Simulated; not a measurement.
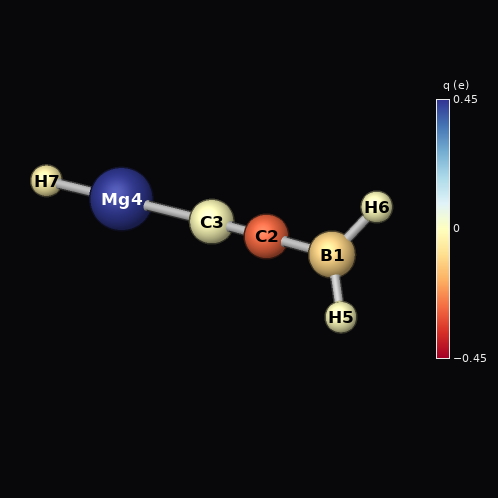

Atoms are coloured by their Mulliken charges. The geometry was computed by an optimisation with PBE-D4/def2-SVP. No frequency run is at hand to confirm it as a minimum. Level of theory: RKS PBE-D4/def2-SVP.

Give the Mulliken charges atom by atom.

| atom | value (e) |
| --- | --- |
| B1 | −0.11 |
| C2 | −0.28 |
| C3 | −0.01 |
| Mg4 | 0.44 |
| H5 | 0.00 |
| H6 | 0.00 |
| H7 | −0.04 |

Mulliken values depend strongly on the basis set and can even reverse the polarity of a bond.

The run behind this (7 atoms in its input) took 29 s of wall time on 2 threads of Intel Xeon at 2.5 GHz. The host was shared, so the time is rough. The program was a development build.
